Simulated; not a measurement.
# Layer-resolved density of states of Sr/Hf(0001)

The density of states of Sr/Hf(0001), projected onto the atoms of each layer (PBEsol, 6 × 6 k-points in the plane). Symbols along the top name the layers, the dashed line is the Fermi level. The brightest or darkest 1 % of values share one colour.

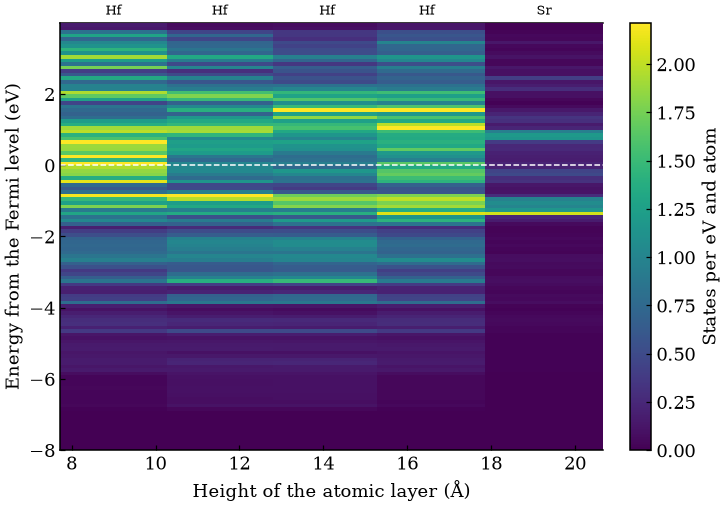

The filled Sr states in this window gather around −1.2 eV: 73 % of them lie within 0.75 eV of it. Within 1 eV of the Fermi level the Hf layer at 9.0 Å has the most states, 1.69 per eV and atom, and the Sr layer at 19.3 Å (one atom a cell, where full layers have four) the fewest, 0.42. There is one Sr atom to 35.5 Å² of surface. Sr sits on the upper face alone, on top of metal atoms; whether it would rather sit elsewhere isn't told here. The lower face is bare. Spin–orbit coupling is left out.

Values given without a source come from calculations.

Cost of the run (relaxation of atoms and DOS, PBEsol, SrHf16, 17 atoms, k-mesh 6×6×1, cutoff 420 eV): 13 min of wall time on 4 threads of Arm Neoverse V1, shared host.
